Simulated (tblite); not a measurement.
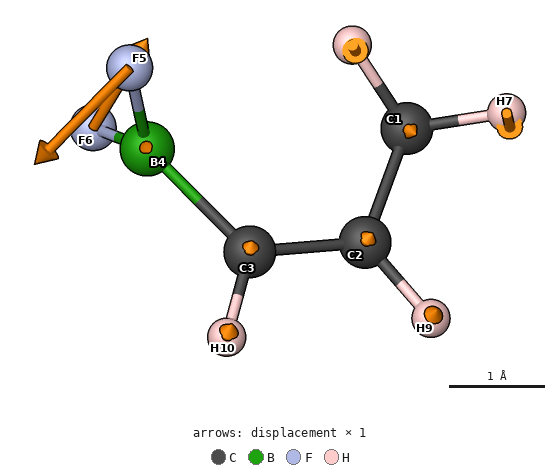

This is a relaxation of C₃H₄BF₂ (multiplicity 2). The starting structure is drawn; orange arrows show the displacements, at their true length. The two geometries are superimposed by the best rigid fit.

Style: ball-and-stick. Shown at a tilt.

These are results of GFN2-xTB geometry optimisation, gas phase (tblite), not measurements. 

Atoms of which element are displaced furthest, and by how much?

Answer. Fluorine: up to 1.52 Å, against 0.64 Å for hydrogen.

Describe the change and its energy.

Answer. The energy falls by 43.7 kcal/mol in 74 geometry steps. The atom that moves furthest after the best rigid fit is an F atom (1.52 Å). By element the largest moves are F 1.52 Å, H 0.64 Å, C 0.19 Å, B 0.12 Å. Near-neighbour distances that change, for instance: C–C 1.490 → 1.362 Å, B–F 1.455 → 1.328 Å, B–F 1.428 → 1.328 Å, C–C 1.342 → 1.399 Å. Among the angles between lasting bonds that change: C–C–H 105.1° → 121.1°, C–C–H 108.5° → 121.4°, F–B–F 125.1° → 113.2°. Among other motions, groups turn about B–C by about 75°.

The GFN2-xTB geometry optimisation behind this (10 atoms in its input) took 0.21 s on one thread of Arm Neoverse V2, with a peak memory of 0.17 GiB. The host was shared with other jobs.
